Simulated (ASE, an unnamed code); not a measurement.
## Localised basis functions on PbS/SnS superlattice along [001] (384 atoms)

Wanted: errors and times of a linear-scaling basis for PbS/SnS superlattice along [001] (384 atoms). A setting counts as converged where the r.m.s. difference of forces stays under 1 % of the r.m.s. force.

Calculated with the unnamed code; Kohn-Sham DFT, PBE, PAW (set soft_2), plane waves.

**1. Set-up**

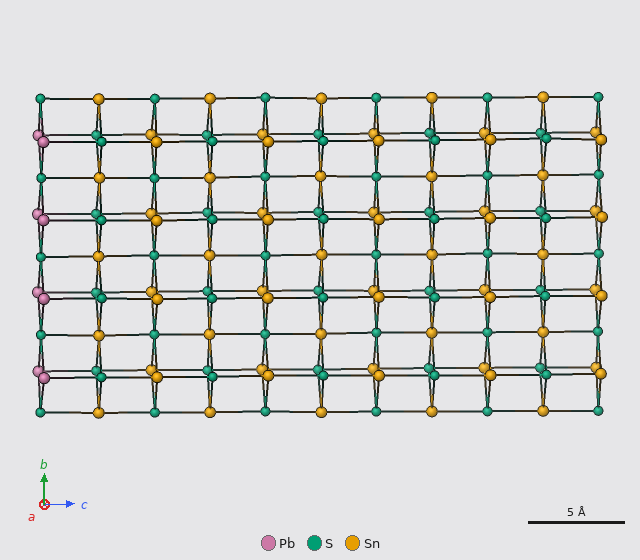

The starting structure, seen in part (lead pink, sulfur teal, tin orange). Drawn is a stretch of 29 Å of the 35 Å that the cell measures along c and a slice 8 Å thick, seen along the normal of the bc plane.

The cell holds 384 atoms: 32 Pb, 192 S and 160 Sn. Its edges and angles: a = 16.405 Å, b = 16.405 Å, c = 35.033 Å, α = 90.0°, β = 90.0°, γ = 90.0°. It derives from PbS and SnS. Rock-salt lattice with in-plane constant 5.8 Å; 1 period of PbS and 5 of SnS along [001], 4 x 4 in-plane cells; the two parts stretched along z by 1.0402 and 1.0; not relaxed, displaced by a Gaussian of 0.02 Å. Regions: PbS, 64 atoms (32 Pb and 32 S); SnS, 320 atoms (160 Sn and 160 S).

Limits known from the start: The host structure and its lattice constant were typed by rule, without a check against the phase diagram. Sampling is at Γ alone, for a cell whose shortest periodic width is 16 Å. The levels lack spin–orbit coupling, which is large for the heavy elements here.

**2. Plane-wave single point**

The first run fixes the reference, at a cutoff of 420 eV.

Input file input.yaml:

```yaml
crystal:
  lattice:
    - [16.40488, 0.0, 0.0]
    - [0.0, 16.40488, 0.0]
    - [0.0, 0.0, 35.03316]
  atoms:
    - { symbol: Pb, position: [0.99993, 0.99765, 0.99975] }
    - { symbol: S, position: [0.12634, 0.8734, 0.99975] }
    - { symbol: Pb, position: [0.25069, 0.99697, 0.99985] }
    - { symbol: S, position: [0.3729, 0.87593, 0.9999] }
    - { symbol: Pb, position: [0.50123, 0.99827, 0.99939] }
    - { symbol: S, position: [0.62328, 0.87383, 0.99933] }
    - { symbol: Pb, position: [0.75033, 0.00296, 0.00029] }
    - { symbol: S, position: [0.87524, 0.87482, 0.00063] }
    - { symbol: Pb, position: [0.99852, 0.25017, 0.99962] }
    - { symbol: S, position: [0.12467, 0.12621, 0.00034] }
    - { symbol: Pb, position: [0.25062, 0.24911, 0.00109] }
    - { symbol: S, position: [0.37481, 0.1238, 0.00011] }
    - { symbol: Pb, position: [0.49917, 0.2501, 0.99905] }
    - { symbol: S, position: [0.6251, 0.12503, 0.00067] }
    - { symbol: Pb, position: [0.74893, 0.24923, 0.99969] }
    - { symbol: S, position: [0.87514, 0.12537, 0.0001] }
    - { symbol: Pb, position: [0.1254, 0.12502, 0.08587] }
    - { symbol: S, position: [0.24869, 0.00044, 0.08722] }
    - { symbol: Pb, position: [0.37472, 0.12369, 0.08669] }
    - { symbol: S, position: [0.50245, 0.00344, 0.08528] }
    - { symbol: Pb, position: [0.62627, 0.12348, 0.08664] }
    - { symbol: S, position: [0.7512, 0.00026, 0.08571] }
    - { symbol: Pb, position: [0.87447, 0.12739, 0.0854] }
    - { symbol: S, position: [0.99877, 0.00069, 0.08569] }
    - { symbol: Sn, position: [0.99904, 0.00039, 0.17178] }
    - { symbol: S, position: [0.12687, 0.87696, 0.17268] }
    - { symbol: Sn, position: [0.25152, 0.9991, 0.17079] }
    - { symbol: S, position: [0.3744, 0.87608, 0.1725] }
    - { symbol: Sn, position: [0.49884, 0.00128, 0.1722] }
    - { symbol: S, position: [0.6247, 0.87618, 0.17254] }
    - { symbol: Sn, position: [0.74803, 0.99844, 0.17092] }
    - { symbol: S, position: [0.87414, 0.87305, 0.1725] }
    [... 346 atom lines left out ...]
    - { symbol: Sn, position: [0.37342, 0.87302, 0.91687] }
    - { symbol: S, position: [0.50076, 0.75101, 0.91747] }
    - { symbol: Sn, position: [0.62568, 0.87489, 0.9171] }
    - { symbol: S, position: [0.7522, 0.7525, 0.9184] }
    - { symbol: Sn, position: [0.87392, 0.87535, 0.91691] }
    - { symbol: S, position: [0.00097, 0.75048, 0.9178] }
kpoints:
  mp_grid: { grid: [1, 1, 1] }
hamiltonian:
  xc: pbe
scf:
  occupations: { method: gaussian, width: 0.05 }
output:
  forces: true
  stress: true
  populations: intrinsic
  dos:
    method: { smearing: { sigma: 0.08 } }
    de: 0.1
    projected:
      site_lists:
        Pb: [Pb]
        S: [S]
        Sn: [Sn]
        PbS: [0, 1, 2, 3, 4, 5, 6, 7, 8, 9, 10, 11, 12, 13, 14, 15, 16, 17, 18, 19, 20, 21, 22, 23, 32, 33, 34, 35, 36, 37, 38, 39, 40, 41, 42, 43, 44, 45, 46, 47, 72, 73, 74, 75, 76, 77, 78, 79, 80, 81, 82, 83, 84, 85, 86, 87, 128, 129, 130, 131, 132, 133, 134, 135]
  eigenvalues: true
  write_density: true
  write_potential: true
  volumetric_format: npy
```

Started as:

```
> dft run input.yaml --threads 32 --pin off --max-ram 143360MiB --backend cuda --events-out ev --progress --plain --runs-dir out
```

Numbers of over 12 decimals in the logs are rounded to 6 here.

Log:

```text
Engine: dft, aarch64-unknown-linux-gnu
Pseudopotentials: kind: paw
Pseudopotential: Pb, paw, valence charge 14, recommended cutoff 420 eV (normal), Pb.paw
Pseudopotential: S, paw, valence charge 6, recommended cutoff 420 eV (normal), S.paw
Pseudopotential: Sn, paw, valence charge 14, recommended cutoff 420 eV (normal), Sn.paw
Functional definition: PBE
  parameter kappa = 0.804
  parameter beta = 0.066725
  exchange = pbe_x(kappa = kappa, mu = beta*pi^2/3)
  correlation = pbe_c(beta = beta)
device memory: the entry about to start is reckoned to put 46.9 GiB on a device that reports 182.5 GiB free
GPU FFT provider: cuFFT
GPU libraries: cuBLAS 13.8.1, cuFFT 12.4.0, cuSOLVER 12.3.2
GPU matrix products: emulated (plane waves: as basis.precision tells), large ones in fixed point in workspaces of 1.00 GiB
Crystal: 384 atoms, lattice volume = 9428.127 Å³
Basis set: ecut = 420 eV, 184237 PW (Γ), exchange–correlation on 240×240×480 points (8 copies of the dense FFT grid, shifted against one another)
Bands: 2304, of which v1, the nominal top of the filled ones, is band 1920 counted from 1 (1919 counted from 0)
Symmetry: 1 space group operations
Space group: P1 (ITA 1), of the structure as read, at distance tolerance 2.1e-4 Å
k-points: 1
Non-local potential: Pb, projectors of the file, l = 0: 2, l = 1: 2, l = 2: 2, l = 3: 2
Non-local potential: S, projectors of the file, l = 0: 2, l = 1: 2, l = 2: 2
Non-local potential: Sn, projectors of the file, l = 0: 2, l = 1: 2, l = 2: 2, l = 3: 2
PAW form: soft (Blöchl's): semilocal exchange-correlation on the pseudo side does not see the compensation charge
PAW one-centre angular grid: Pb, 590 points (default); XC on 64 Gauss nodes
PAW one-centre angular grid: S, 110 points (default); XC on 64 Gauss nodes
PAW one-centre angular grid: Sn, 590 points (default); XC on 64 Gauss nodes
Initial density: superposition of atomic densities (neutral atoms: chi_scale 0, normalization atom), corrected by the library's trained network
Initial wavefunctions: pseudopotential atomic-orbital guess
GPU buffer pool allocated for 3456000 grid points (all kernels)
GPU transforms: local potential and band sums: pruned to the plane-wave sphere, on 120×120×240
GPU projectors: on the FFT box's points about the atoms, with room for 3525760 of them (16 bands a pass); a geometry past the room, sums that fail their trial, or a want of GPU memory keeps the tables, and a block in half precision can take them where they are the faster
Functional: x = pbe(κ = 0.804, μ = 0.219515), c = pbe(β = 0.066725)
SCF iter   1: F=—  HF=-1518237.603261 eV  |F-HF|=—  |Δ(HF+E_count)|=         —  Δρ=9.41e-4  dr2=3.41e-1  ethr=1.77e-3  ⟨swp⟩=5.0  Hψ=8892  notcnv=0  defer=212
preconditioner: auto → Resta (q_TF=auto, 2.349 Å⁻¹)  ε∞=3.3  [insulator: Δε(μ)=0.338 eV  Ē_g=15.786 eV  σ=0.050 eV  W_gap=1.00  n_scr=2066 (ndim 8)  ℏωp=23.7 eV  f_vac=0.000  D(μ)=0.00/eV (n_scr^D=0)  ε∞_Penn≈3.3]
SCF iter   2: F=—  HF=-1518237.494092 eV  |F-HF|=—  |Δ(HF+E_count)|=   1.09e-1  Δρ=4.46e-4  dr2=3.66e-2  ethr=8.89e-6  ⟨swp⟩=3.0  Hψ=5233  notcnv=0  defer=212
SCF iter   3: F=—  HF=-1518237.503921 eV  |F-HF|=—  |Δ(HF+E_count)|=   9.83e-3  Δρ=1.95e-4  dr2=3.35e-2  ethr=9.54e-7  ⟨swp⟩=2.0  Hψ=2511  notcnv=0  defer=212
SCF iter   4: F=—  HF=-1518237.514388 eV  |F-HF|=—  |Δ(HF+E_count)|=   1.05e-2  Δρ=8.88e-5  dr2=9.03e-3  ethr=8.73e-7  ⟨swp⟩=2.0  Hψ=2077  notcnv=0  defer=212
SCF iter   5: F=—  HF=-1518237.495750 eV  |F-HF|=—  |Δ(HF+E_count)|=   1.86e-2  Δρ=3.92e-5  dr2=3.04e-4  ethr=2.35e-7  ⟨swp⟩=2.0  Hψ=2077  notcnv=0  defer=212
SCF iter   6: F=—  HF=-1518237.511317 eV  |F-HF|=—  |Δ(HF+E_count)|=   1.56e-2  Δρ=1.45e-5  dr2=5.93e-4  ethr=7.91e-9  ⟨swp⟩=3.0  Hψ=3852  notcnv=0  defer=212
SCF iter   7: F=—  HF=-1518237.511322 eV  |F-HF|=—  |Δ(HF+E_count)|=   4.85e-6  Δρ=6.05e-6  dr2=1.69e-5  ethr=7.91e-9  ⟨swp⟩=2.0  Hψ=2076  notcnv=0  defer=212
SCF iter   8: F=—  HF=-1518237.519939 eV  |F-HF|=—  |Δ(HF+E_count)|=   8.62e-3  Δρ=2.61e-6  dr2=1.39e-6  ethr=4.41e-10  ⟨swp⟩=2.0  Hψ=2693  notcnv=0  defer=212
SCF iter   9: F=—  HF=-1518237.519940 eV  |F-HF|=—  |Δ(HF+E_count)|=   4.70e-7  Δρ=6.79e-7  dr2=3.21e-7  ethr=3.62e-11  ⟨swp⟩=2.0  Hψ=2703  notcnv=0  defer=212
SCF iter  10: F=-1518237.519940 eV  HF=-1518237.519940 eV  |F-HF|=4.19e-9  |Δ(HF+E_count)|=   1.32e-7  Δρ=2.31e-7  dr2=1.27e-8  ethr=2.60e-12  ⟨swp⟩=25.0  Hψ=21765  notcnv=0
SCF 1 converged in 10 iterations: F = -1518237.519940 eV  dr2 = 1.27e-8
  greatest PAW one-centre occupation: 0.993 electrons in one spin orbital (limit 2), on the Sn atom at site 338 (counted from 0), in its partial waves of l = 2
SCF converged after 10 iterations
Free energy (F): -1518237.519940 eV
Harris-Foulkes:  -1518237.519940 eV  (|F-HF|=4.19e-9)
Internal energy: -1518237.519937 eV  (E = F + TS)
E sigma→0 (E₀):  -1518237.519939 eV
Entropy (-TS):   -0.000002 eV (-0.000 meV/atom)
Fermi energy:    8.929150 eV
--- Per-component energies (eV) ---
  E_band       = -17702.302779
  E_kinetic    = 59190.707021
  E_local      = -208538.130627  (includes V_loc(G=0)·N_el)
  E_nonlocal   = 11424.762590
  E_hartree    = 112030.074694
  E_xc         = -87082.159884
  E_vxc        = -36519.316749  (∫ρ·V_xc dr)
  E_paw        = -1109323.231558  (= ΣΔE_a)
  E_vpaw       = -67320.484257  (= ΣTr[D̂ρ^β])
  E_aug_tail   = 0.001784  (compensation charges beyond the density's cutoff)
  E_ewald      = -295939.543958
  E_smearing   = -0.000002  (= −TS)
  E_closure    = -0.000000  (closes the sum)
  Σ components = -1518237.519940   (vs F -1518237.519940, Δ=0.00e0)
--- Forces (eV/Å), atoms counted from 1 ---
[... 384 lines of forces left out ...]
  max |Σ_I F_I| component: 9.05e-5 eV/Å
--- Stress (GPa, compression-positive) ---
        2.094435       0.006360       0.001160
        0.006360       2.091599      -0.000058
        0.001160      -0.000058       0.562781
  P = ⅓ Tr σ = 1.5829 GPa (15.829 kbar)
--- Band table (eV) ---
[... left out ...]
--- intrinsic populations: 384 sites ---
  site symbol       q [e]
[... 384 lines, one an atom, left out ...]
  spilling = 0.000000 (of n_electrons = 3840.000000)
```

It took 13 s on 1 × NVIDIA GB200 with 32 threads of Arm Neoverse V2, shared host; peak memory 5.1 GiB; 50 s of CPU time.

That memory is the host's; the program planned up to 46.9 GiB on the GPU. Forces of this run were stored rounded, and per-atom blocks of the log weren't kept.

Numbers from this run:

```yaml
free_energy: -1518237.5199 eV
free_energy_per_atom: -3953.7435 eV/atom
scf_cycles: 10
pressure: 1.583 GPa
r_m_s_force_component: 0.09251 eV/Å
longest_force: 0.4496 eV/Å
fermi_energy: 8.929 eV
spacing_of_highest_filled_and_lowest_empty_level: 0.3331 eV
```

The r.m.s. force component of 0.093 eV/Å sets the scale for the differences below.

**3. Support functions low**

With localised support functions most steps grow linearly with size, though the diagonalisation grows faster unless the density matrix is cut; this run measures error and cost at this size. The level low gives here a grid of 72×72×162 points and a radius of 4.34 Å.

This step: Kohn-Sham DFT, PBE, PAW (set soft_2), localised support functions (low) (unnamed code).

input.yaml, the sections that differ from step 2:

```yaml
scf:
  occupations: { method: gaussian, width: 0.05 }
  eigensolver: { kind: { support_functions: { accuracy: low } } }
  mixing: { beta: 0.2 }
  max_iter: 150
output:
  forces: true
  eigenvalues: true
# crystal, kpoints, hamiltonian: as in step 2
```

Log:

```text
Warning: scf.eigensolver.kind.support_functions: disabling space-group detection — the functions' gradient is summed over unrotated k-points, so no spatial operation reduces the k-mesh or symmetrises the density; time reversal is kept, so that k and −k are solved as one point where they differ and the mesh holds both, and exact exchange and, on two spinor components, a DFT+U term hold to it where the run has them: [...]
settings of this run that can trade accuracy for cost: scf.eigensolver.kind.support_functions; scf.eigensolver.kind.support_functions.accuracy: low [...]
[...]
GPU FFT provider: cuFFT
GPU libraries: cuBLAS 13.8.1, cuFFT 12.4.0, cuSOLVER 12.3.2
[...]
Crystal: 384 atoms, lattice volume = 9428.127 Å³
Basis set: ecut = 420 eV, 184237 PW (Γ), exchange–correlation on 240×240×480 points (8 copies of the dense FFT grid, shifted against one another)
Bands: 2304, of which v1, the nominal top of the filled ones, is band 1920 counted from 1 (1919 counted from 0)
Symmetry: 1 space group operations
k-points: 1
[...]
GPU buffer pool allocated for 3456000 grid points (all kernels)
Eigensolver: Support functions (low, 72×72×162 points, laid for a spacing of at most 0.228497 Å, radius 4.337960 Å, 3 species' potentials softened for the grid, 3 wholly corrected for its errors in the mean over positions, 3 with the egg-box correction, energy correction by stochastic trace)
[...]
SCF iter   1: F=—  HF=-1518008.429763 eV  |F-HF|=—  |Δ(HF+E_count)|=         —  Δρ=2.27e-2  dr2=7.03e1  ethr=1.00e-1
[...]
SCF iter  13: F=—  HF=-1518237.590423 eV  |F-HF|=—  |Δ(HF+E_count)|=   1.30e-2  Δρ=2.89e-5  dr2=6.69e-5  ethr=1.48e-8
SCF iter  14: F=-1518237.601044 eV  HF=-1518237.601047 eV  |F-HF|=2.86e-6  |Δ(HF+E_count)|=   1.06e-2  Δρ=2.23e-5  dr2=3.32e-5  ethr=1.74e-9
SCF 1 converged in 14 iterations: F = -1518237.806596 eV  dr2 = 3.32e-5
[...]
SCF converged after 14 iterations
Stability not checked: this state was not tested for a lower state beside it, because the mixer in use, unlike msr1, does not test its closes by its own steps (another_mixer; see scf.mixing.algorithm and scf.lower_state_search)
Free energy (F): -1518237.806596 eV
[...]
Internal energy: -1518237.806594 eV  (E = F + TS)
E sigma→0 (E₀):  -1518237.806595 eV
Entropy (-TS):   -0.000002 eV (-0.000 meV/atom)
Fermi energy:    8.928888 eV
[...]
Σ components = -1518237.806596   (vs F -1518237.806596, Δ=0.00e0)
--- Forces (eV/Å), atoms counted from 1 ---
[... 384 lines of forces left out ...]
  max |Σ_I F_I| component: 2.02e-2 eV/Å
--- Band table (eV) ---
[... left out ...]
```

Elapsed: 10 s, on 1 × NVIDIA GB200 with 32 threads; peak memory 2.5 GiB; 30 s of CPU time.

That memory is the host's; the program planned up to 11.8 GiB on the GPU.

The program notes that the band table was not solved further than the SCF left it and it switched symmetry off.

Keys that differ from the reference: support_functions.accuracy = "low", scf.max_iter = 150 and scf.mixing.beta = 0.2.

Forces differ from the reference by 0.40 meV/Å r.m.s., 0.44 % of their size, within a tolerance of 1 %; the energy by -0.75 meV/atom.

**4. Support functions medium**

The level medium is asked for. Here it resolves to the same grid and radius as in the run with support functions low, so the basis is not new.

This step: Kohn-Sham DFT, PBE, PAW (set soft_2), localised support functions (medium) (unnamed code).

input.yaml, the sections that differ from step 3:

```yaml
scf:
  occupations: { method: gaussian, width: 0.05 }
  eigensolver: { kind: { support_functions: { accuracy: medium } } }
  mixing: { beta: 0.2 }
  max_iter: 150
# crystal, kpoints, hamiltonian, output: as in step 3
```

Log:

```text
[...]
GPU FFT provider: cuFFT
GPU libraries: cuBLAS 13.8.1, cuFFT 12.4.0, cuSOLVER 12.3.2
[...]
Crystal: 384 atoms, lattice volume = 9428.127 Å³
Basis set: ecut = 420 eV, 184237 PW (Γ), exchange–correlation on 240×240×480 points (8 copies of the dense FFT grid, shifted against one another)
Bands: 2304, of which v1, the nominal top of the filled ones, is band 1920 counted from 1 (1919 counted from 0)
Symmetry: 1 space group operations
k-points: 1
[...]
GPU buffer pool allocated for 3456000 grid points (all kernels)
Eigensolver: Support functions (medium, 72×72×162 points, laid for a spacing of at most 0.228497 Å, radius 4.337960 Å, 3 species' potentials softened for the grid, 3 wholly corrected for its errors in the mean over positions, 3 with the egg-box correction, energy correction by stochastic trace)
[...]
SCF iter   1: F=—  HF=-1518008.429763 eV  |F-HF|=—  |Δ(HF+E_count)|=         —  Δρ=2.27e-2  dr2=7.03e1  ethr=1.00e-1
[...]
SCF iter  15: F=—  HF=-1518237.609869 eV  |F-HF|=—  |Δ(HF+E_count)|=   9.02e-3  Δρ=1.34e-5  dr2=1.19e-5  ethr=8.77e-10
SCF iter  16: F=-1518237.609871 eV  HF=-1518237.609871 eV  |F-HF|=2.00e-7  |Δ(HF+E_count)|=   2.40e-6  Δρ=5.61e-6  dr2=2.71e-6  ethr=3.10e-10
SCF 1 converged in 16 iterations: F = -1518237.806700 eV  dr2 = 2.71e-6
[...]
SCF converged after 16 iterations
[...]
Free energy (F): -1518237.806700 eV
[...]
Internal energy: -1518237.806698 eV  (E = F + TS)
E sigma→0 (E₀):  -1518237.806699 eV
Entropy (-TS):   -0.000002 eV (-0.000 meV/atom)
Fermi energy:    8.928936 eV
[...]
Σ components = -1518237.806700   (vs F -1518237.806700, Δ=0.00e0)
--- Forces (eV/Å), atoms counted from 1 ---
[... 384 lines of forces left out ...]
  max |Σ_I F_I| component: 1.97e-2 eV/Å
--- Band table (eV) ---
[... left out ...]
```

Elapsed: 11 s, on 1 × NVIDIA GB200 with 32 threads; peak memory 2.3 GiB; 31 s of CPU time.

That memory is the host's; the program planned up to 11.8 GiB on the GPU.

Keys that differ from the reference: support_functions.accuracy = "medium", scf.max_iter = 150 and scf.mixing.beta = 0.2.

Forces differ from the reference by 0.39 meV/Å r.m.s., 0.42 % of their size, within a tolerance of 1 %; the energy by -0.75 meV/atom.

**5. Support functions high**

With localised support functions most steps grow linearly with size, though the diagonalisation grows faster unless the density matrix is cut; this run measures error and cost at this size. The level high gives here a grid of 96×96×216 points and a radius of 5.19 Å.

This step: Kohn-Sham DFT, PBE, PAW (set soft_2), localised support functions (high) (unnamed code).

input.yaml, the sections that differ from step 4:

```yaml
scf:
  occupations: { method: gaussian, width: 0.05 }
  eigensolver: { kind: { support_functions: { accuracy: high } } }
  mixing: { beta: 0.2 }
  max_iter: 150
# crystal, kpoints, hamiltonian, output: as in step 4
```

Log:

```text
[...]
GPU FFT provider: cuFFT
GPU libraries: cuBLAS 13.8.1, cuFFT 12.4.0, cuSOLVER 12.3.2
[...]
Crystal: 384 atoms, lattice volume = 9428.127 Å³
Basis set: ecut = 420 eV, 184237 PW (Γ), exchange–correlation on 240×240×540 points (8 copies of the dense FFT grid, shifted against one another)
Bands: 2304, of which v1, the nominal top of the filled ones, is band 1920 counted from 1 (1919 counted from 0)
Symmetry: 1 space group operations
k-points: 1
[...]
GPU buffer pool allocated for 3888000 grid points (all kernels)
Eigensolver: Support functions (high, 96×96×216 points, laid for a spacing of at most 0.171373 Å, radius 5.191744 Å, 1 species' potentials softened for the grid, 3 wholly corrected for its errors in the mean over positions, 3 with the egg-box correction, energy correction by stochastic trace)
[...]
SCF iter   1: F=—  HF=-1518020.783809 eV  |F-HF|=—  |Δ(HF+E_count)|=         —  Δρ=2.35e-2  dr2=7.74e1  ethr=1.00e-1
[...]
SCF iter  20: F=—  HF=-1518237.754646 eV  |F-HF|=—  |Δ(HF+E_count)|=   1.01e-3  Δρ=5.25e-7  dr2=3.12e-8  ethr=4.42e-12
SCF iter  21: F=-1518237.755573 eV  HF=-1518237.755573 eV  |F-HF|=5.59e-9  |Δ(HF+E_count)|=   9.27e-4  Δρ=3.47e-7  dr2=1.29e-8  ethr=1.00e-12
SCF 1 converged in 21 iterations: F = -1518237.786609 eV  dr2 = 1.29e-8
[...]
SCF converged after 21 iterations
[...]
Free energy (F): -1518237.786609 eV
[...]
Internal energy: -1518237.786607 eV  (E = F + TS)
E sigma→0 (E₀):  -1518237.786608 eV
Entropy (-TS):   -0.000002 eV (-0.000 meV/atom)
Fermi energy:    8.928942 eV
[...]
Σ components = -1518237.786609   (vs F -1518237.786609, Δ=0.00e0)
--- Forces (eV/Å), atoms counted from 1 ---
[... 384 lines of forces left out ...]
  max |Σ_I F_I| component: 1.39e-2 eV/Å
--- Band table (eV) ---
[... left out ...]
```

Elapsed: 23 s, on 1 × NVIDIA GB200 with 32 threads; peak memory 2.9 GiB.

That memory is the host's; the program planned up to 26.4 GiB on the GPU.

The program notes that the correction for the support functions is uncertain.

Keys that differ from the reference: support_functions.accuracy = "high", scf.max_iter = 150 and scf.mixing.beta = 0.2.

Forces differ from the reference by 0.10 meV/Å r.m.s., 0.11 % of their size, well within a tolerance of 1 %; the energy by -0.69 meV/atom. It took 23 s and 21 cycles; the reference's time can't be set against it, since the two runs asked for unlike analyses.

(Part 1 of 3 ends here.)

[Logs are printed without paths, hosts, clocks, repeated set-up lines and the standing remarks that a program may print on its own settings, such as how far it seeks lower states.]

[Hosts, paths, dates, database ids (printed as entryN), source tags and the programs' standing remarks are cut or masked in the printed files.]
